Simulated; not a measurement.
# Simulated STM of 1T-VSeTe, 2 layers, AA, part 3 of 3

Aim: Tersoff-Hamann images and vacuum spectra of 1T-VSeTe, 2 layers, AA.

Plane-wave DFT, LDA, built-in PAW (the session's first sound run).

So far. Step 2 (Relaxing the slab): The lattice constant a goes from 3.465 to 3.378 Å.

**3. Band densities for the images (continued)**

Level of this step: plane-wave DFT, LDA, built-in PAW; Tersoff-Hamann images.

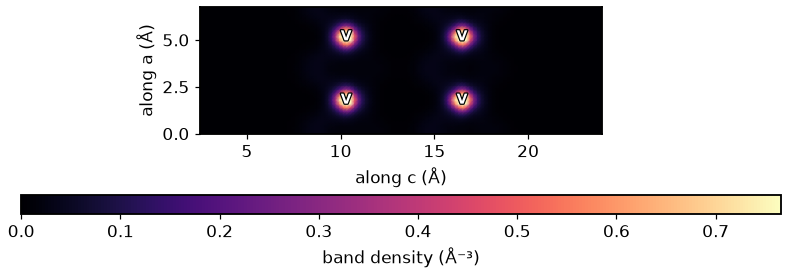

Band density in the ca plane at fractional y = 0.000, with atoms of V within 0.2 Å of it. The map starts off the cell's origin, so that atoms lie inside it. The far vacuum is left out of the map.

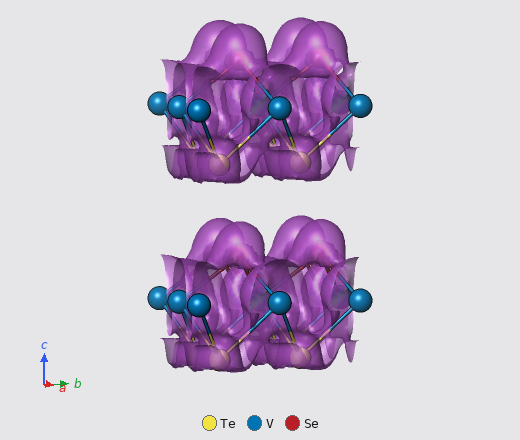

Surface of band density = 0.027 Å⁻³, which holds about 70 % of the integral of its size. 2×2×1 cells are drawn.

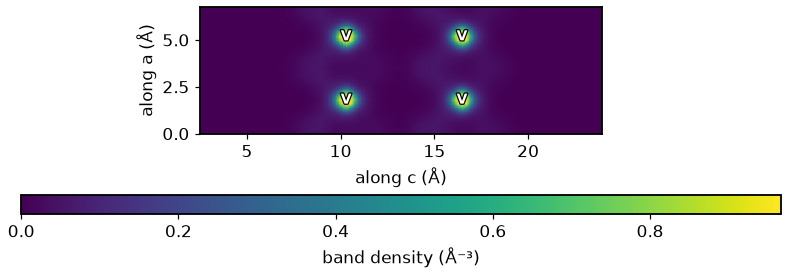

Band density in the ca plane at fractional y = 0.000, with atoms of V within 0.2 Å of it. The map starts off the cell's origin, so that atoms lie inside it. The far vacuum is left out of the map.

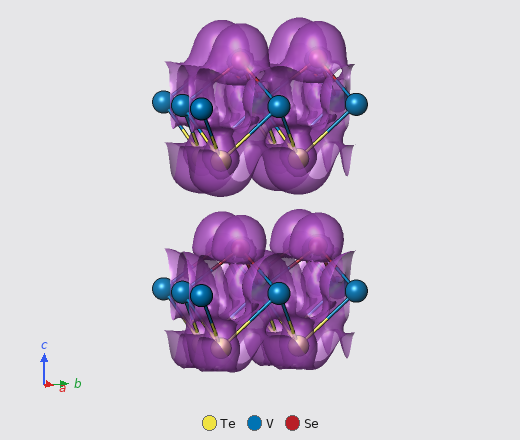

Surface of band density = 0.04 Å⁻³, which holds about 70 % of the integral of its size. 2×2×1 cells are drawn.

By hand: a state at energy E under a flat barrier decays with κ = 0.512 √(barrier in eV) Å⁻¹. For the window at +1 V the mean barrier is 5.29 − (+0.50) = 4.79 eV, so κ = 1.12 Å⁻¹ for states at the zone centre; the fit gives 1.20 Å⁻¹. It is larger, as for states with momentum along the surface, which decay faster.

Over the biases and setpoints the corrugation runs from 0.087 to 0.30 Å.

**4. Varying the input**

A run with a changed input: it repeats the earlier run that gave the images with kpoints.mp_grid.grid from [24, 24, 1] to [5, 5, 1]; its output block differs too.

input.yaml reads:

```yaml
crystal:
  lattice:
    - [3.3783085069, 0.0, 0.0]
    - [-1.6891542535, 2.9257009888, 0.0]
    - [0.0, 0.0, 26.4556727428]
  atoms:
    - { symbol: Te, position: [0.6666666667, 0.3333333333, 0.3212921509] }
    - { symbol: V, position: [0.0, 0.0, 0.3893843518], spin: -0.08 }
    - { symbol: Se, position: [0.3333333333, 0.6666666667, 0.4439671746] }
    - { symbol: Te, position: [0.6666666667, 0.3333333333, 0.5555759592], spin: -0.01 }
    - { symbol: V, position: [0.0, 0.0, 0.6231204306], spin: 0.37 }
    - { symbol: Se, position: [0.3333333333, 0.6666666667, 0.6787078491] }
magnetization:
  spin_polarized: true
kpoints:
  mp_grid: { grid: [5, 5, 1] }
hamiltonian:
  xc: lda
scf:
  occupations: { method: fermi_dirac, width: 0.05 }
  convergence: { dr2_threshold: 1.0e-09 }
  n_extra_bands: 13
efield:
  axis: 3
  dipole_correction: true
  ramp_position: 0.97
  ramp_width: 0.06
output:
  band_densities: [{ e_range: [-1.5, 0] }, { e_range: [0, 1.5] }]
  write_potential: true
  write_density: true
  volumetric_format: npy
```

The run is started by

```console
$ dft run input.yaml --threads 4 --pin off --max-ram 6144MiB --backend cpu --events-out ev --progress --plain --runs-dir out
```

Numbers of over 12 decimals in the logs are rounded to 6 here.

Log:

```text
[...]
Crystal: 6 atoms, lattice volume = 261.486 Å³
Basis set: ecut = 420 eV, 5165 PW (Γ)
Bands: 58, of which v1, the nominal top of the filled ones, is band 45 counted from 1 (44 counted from 0)
Symmetry: 6 space group operations
k-points: 5 of 25 (time reversal used)
[...]
Starting moments: Σ|m| = 0.46 μB on 3 of 6 sites
[...]
SCF iter   1: F=—  HF=-30145.561544 eV  |F-HF|=—  |Δ(HF+E_count)|=         —  Δρ=1.69e-2 (↑1.69e-2 ↓1.43e-2)  dr2=4.47e0  dr2_m=6.71e-2  M=0.076 μB ∫|m|=0.102 μB  β_m=0.41  ethr=3.10e-3  p=-0.000 e·Å  D=-1.04e-7 V/Å  ΔV_dip=0.00 eV  dr2_dipole=6.03e-1  V_vac-E_F(+/−)=6.17/6.17 eV  ⟨swp⟩=9.8  Hψ=2609  notcnv=0  defer=10
[...]
SCF iter  16: F=-30144.779023 eV  HF=-30144.779023 eV  |F-HF|=8.00e-11  |Δ(HF+E_count)|=  9.53e-10  Δρ=1.61e-8 (↑1.61e-8 ↓1.49e-8)  dr2=3.78e-12  dr2_m=1.45e-13  M=0.790 μB ∫|m|=0.929 μB  ethr=1.00e-12  p=-0.035 e·Å  D=-2.40e-2 V/Å  ΔV_dip=0.63 eV  dr2_dipole=6.14e-13  V_vac-E_F(+/−)=5.33/4.70 eV  ⟨swp⟩=1.2  Hψ=1238  notcnv=0
SCF 1 converged in 16 iterations: F = -30144.779023 eV  dr2 = 3.78e-12
[...]
SCF converged after 16 iterations
Magnetization: 0.7896 μB (45.3948 up, 44.6052 down)
Absolute magnetization: 0.9298 μB (∫|ρ↑−ρ↓|, with the PAW one-centre terms)
[...]
Per-site moments (μB) at R_I (Å): [(-0.026283, 1.095221), (0.527775, 1.001070), (-0.00134044, 1.001070), (-0.00572419, 1.091174), (0.165108, 1.007632), (-0.0034611, 1.007632)]
Free energy (F): -30144.779023 eV
[...]
Internal energy: -30144.743355 eV  (E = F + TS)
E sigma→0 (E₀):  -30144.761189 eV
Entropy (-TS):   -0.035668 eV (-5.945 meV/atom)
Fermi energy:    3.128232 eV
Dipole field:    D = -0.023998 V/Å  (p = -0.034679 e·Å, saw-weighted, corrected)
Work function:   Φ+ = 5.3327 eV   Φ− = 4.6978 eV
[...]
--- Band table (eV; the first three rows and the last of 10) ---
  k-point 0 ↑: bands = [... 41 lower, 2.7735, 2.9790, 2.9790, 3.0803, 3.5746, 4.5454, 4.5454, 4.7296, ... 9 higher]
  k-point 1 ↑: bands = [... 41 lower, 1.9220, 2.3466, 2.5024, 2.8499, 2.9762, 3.8882, 4.2438, 4.4329, ... 9 higher]
  k-point 2 ↑: bands = [... 41 lower, 1.2109, 2.2863, 2.2938, 2.4916, 2.5061, 3.8086, 3.9603, 3.9994, ... 9 higher]
  k-point 4 ↓: bands = [... 41 lower, 0.6040, 0.7123, 0.9615, 3.3816, 3.6604, 4.0981, 4.1961, 4.3056, ... 9 higher]
--- Band densities, each state counted as filled ---
  window                                       electrons  max residual (eV)  cut levels
  e_range: [-1.5, 0]                 2.840000 + 2.040000             2.0e-6           0
  e_range: [0, 1.5]                  4.200000 + 5.040000             4.3e-4           0
```

Run time: 6.8 s. Hardware: 4 threads of Arm Neoverse V2, shared host; peak memory 0.75 GiB.

```csv
quantity,this run,earlier run,difference
"work function, upper face (eV)",5.333,5.286,0.047
"work function, lower face (eV)",4.698,4.687,0.011
dipole along the normal (e·Å),-0.03468,-0.03272,-0.0020
total moment (μB),0.7896,0.3617,0.43
decay constant at -1.5 V (Å⁻¹),1.262,1.276,-0.014
"corrugation at -1.5 V, setpoint from 3.5 Å (Å)",0.2264,0.2450,-0.019
"corrugation at -1.5 V, setpoint from 3.5 Å, polarised tip (Å)",0.2220,0.2369,-0.015
decay constant at +1.5 V (Å⁻¹),1.162,1.131,0.031
"corrugation at +1.5 V, setpoint from 3.5 Å (Å)",0.1417,0.1200,0.022
```

What moves beyond 0.01 in its unit (for the dipole 0.5 % and 5e-5 e·Å, for corrugations under 0.1 Å a tenth of their size): total moment (+0.428 μB), dipole along the normal (-0.00196 e·Å), work function, upper face (+0.0471 eV), decay constant at +1.5 V (+0.0309 Å⁻¹) and corrugation at +1.5 V, setpoint from 3.5 Å (+0.0217 Å), among others.

The change shows in the results, which are not taken further.

**5. A changed input**

Another changed input: it repeats the earlier run that gave the images with efield.dipole_correction from true to false and efield.amplitude to 0.1; its output block differs too.

input.yaml: that of step 4 with these lines changed.

```diff
@@ -15,3 +15,3 @@
 kpoints:
-  mp_grid: { grid: [5, 5, 1] }
+  mp_grid: { grid: [24, 24, 1] }
 hamiltonian:
@@ -24,5 +24,6 @@
   axis: 3
-  dipole_correction: true
+  dipole_correction: false
   ramp_position: 0.97
   ramp_width: 0.06
+  amplitude: 0.1
 output:
```

Log:

```text
[...]
Crystal: 6 atoms, lattice volume = 261.486 Å³
Basis set: ecut = 420 eV, 5165 PW (Γ)
Bands: 58, of which v1, the nominal top of the filled ones, is band 45 counted from 1 (44 counted from 0)
Symmetry: 6 space group operations
k-points: 61 of 576 (time reversal used)
[...]
Starting moments: Σ|m| = 0.46 μB on 3 of 6 sites
[...]
SCF iter   1: F=—  HF=-30145.556330 eV  |F-HF|=—  |Δ(HF+E_count)|=         —  Δρ=1.76e-2 (↑1.76e-2 ↓1.34e-2)  dr2=5.64e0  dr2_m=5.58e-2  M=0.070 μB ∫|m|=0.118 μB  β_m=0.30  ethr=3.10e-3  p=-0.000 e·Å  V_vac-E_F(+/−)=7.36/4.94 eV  ⟨swp⟩=9.8  Hψ=32274  notcnv=0  defer=110
[...]
SCF iter  30: F=-30144.768225 eV  HF=-30144.768225 eV  |F-HF|=2.55e-11  |Δ(HF+E_count)|=  7.28e-11  Δρ=9.94e-9 (↑7.26e-9 ↓9.94e-9)  dr2=5.92e-12  dr2_m=2.19e-14  M=0.371 μB ∫|m|=0.507 μB  ethr=1.00e-12  p=0.060 e·Å  V_vac-E_F(+/−)=6.12/3.79 eV  ⟨swp⟩=1.1  Hψ=14784  notcnv=0
SCF 1 converged in 30 iterations: F = -30144.768225 eV  dr2 = 5.92e-12
[...]
SCF converged after 30 iterations
an eigenvalue changed by more than its tolerance at an iteration that met the thresholds in force, so the SCF went on 4 times, its first undamped step at iteration 25: the last check found none over its tolerance
Magnetization: 0.3714 μB (45.1857 up, 44.8143 down)
Absolute magnetization: 0.5083 μB (∫|ρ↑−ρ↓|, with the PAW one-centre terms)
[...]
Per-site moments (μB) at R_I (Å): [(0.00137231, 1.095221), (-0.028994, 1.001070), (-0.000394213, 1.001070), (-0.014085, 1.091174), (0.345334, 1.007632), (0.00216043, 1.007632)]
Free energy (F): -30144.768225 eV
[...]
Internal energy: -30144.723234 eV  (E = F + TS)
E sigma→0 (E₀):  -30144.745729 eV
Entropy (-TS):   -0.044991 eV (-7.499 meV/atom)
Fermi energy:    3.140646 eV
Dipole field:    D = 0.041603 V/Å  (p = 0.060119 e·Å, saw-weighted)
Work function:   not extracted (applied field tilts the vacuum); planar V_es + V_field profile in the machine report
[...]
--- Band table (eV; the first three rows and the last of 122) ---
  k-point 0 ↑: bands = [... 41 lower, 2.9043, 3.0366, 3.0366, 3.0556, 3.6971, 4.5629, 4.5629, 4.7232, ... 9 higher]
  k-point 1 ↑: bands = [... 41 lower, 2.8701, 2.9772, 2.9985, 3.0476, 3.6166, 4.5453, 4.5752, 4.6379, ... 9 higher]
  k-point 2 ↑: bands = [... 41 lower, 2.7551, 2.7778, 2.8982, 3.0285, 3.4484, 4.3919, 4.5644, 4.5981, ... 9 higher]
  k-point 60 ↓: bands = [... 41 lower, 0.5491, 0.6732, 0.7184, 3.6576, 3.8308, 3.8639, 4.0537, 4.0549, ... 9 higher]
--- Band densities, each state counted as filled ---
  window                                       electrons  max residual (eV)  cut levels
  e_range: [-1.5, 0]                 2.800347 + 2.409722             2.0e-6           0
  e_range: [0, 1.5]                  4.671875 + 4.989583             4.6e-4           0
```

It took 2.3 min on 4 threads; peak memory 2 GiB; 8.7 min of CPU time.

```csv
quantity,this run,earlier run,difference
dipole along the normal (e·Å),0.06012,-0.03272,0.093
total moment (μB),0.3714,0.3617,0.0097
decay constant at -1.5 V (Å⁻¹),1.327,1.276,0.051
"corrugation at -1.5 V, setpoint from 3.5 Å (Å)",0.2456,0.2450,6.0e-4
"corrugation at -1.5 V, setpoint from 3.5 Å, polarised tip (Å)",0.2374,0.2369,5.9e-4
decay constant at +1.5 V (Å⁻¹),1.187,1.131,0.056
"corrugation at +1.5 V, setpoint from 3.5 Å (Å)",0.1216,0.1200,0.0016
```

The applied field differs between the two, so the dipoles differ in any case.

With the dipole correction off, the periodic images add a field of their own to the typed one.

Besides the dipole, what moves beyond 0.01 in its unit (for the dipole 0.5 % and 5e-5 e·Å, for corrugations under 0.1 Å a tenth of their size): decay constant at +1.5 V (+0.0564 Å⁻¹) and decay constant at -1.5 V (+0.0505 Å⁻¹).

These numbers are not those of the isolated slab.

**6. Outcome**

- work function: 5.29 eV
- filled states, sample bias -1 V, setpoint the mean density at 3.5 Å: corrugation 0.25 Å, highest over Se
- filled states, sample bias -1.5 V, setpoint the mean density at 3.5 Å: corrugation 0.25 Å, highest over Se
- filled states, sample bias -2.5 V, setpoint the mean density at 3.5 Å: corrugation 0.30 Å, highest over Se
- empty states, sample bias +1 V, setpoint the mean density at 3.5 Å: corrugation 0.21 Å, highest over Se
- empty states, sample bias +1.5 V, setpoint the mean density at 3.5 Å: corrugation 0.12 Å, highest over Se
- empty states, sample bias +2.5 V, setpoint the mean density at 3.5 Å: corrugation 0.087 Å, highest over Se

The bright spots lie over Se in the filled states and over Se in the empty states, with corrugations from 0.087 to 0.30 Å. Between 3 and 5 Å the density falls as exp(−2κz) with κ from 1.09 to 1.33 Å⁻¹, so the current drops by a factor of 8.8 to 14 per ångström. A spin-polarised tip changes the corrugation; over all biases run the largest change is from 0.25 to 0.24 Å. The Tersoff-Hamann model takes an s-wave tip and leaves out forces between tip and sample. The magnetic order is the one reached from the typed start; other orders were not compared. Spin-orbit coupling is left out, which matters for the bands of elements this heavy.

[Logs are printed without paths, hosts, clocks, repeated set-up lines and the standing remarks that a program may print on its own settings, such as how far it seeks lower states.]

[Hosts, paths, dates, database ids (printed as entryN), source tags and the programs' standing remarks are cut or masked in the printed files.]
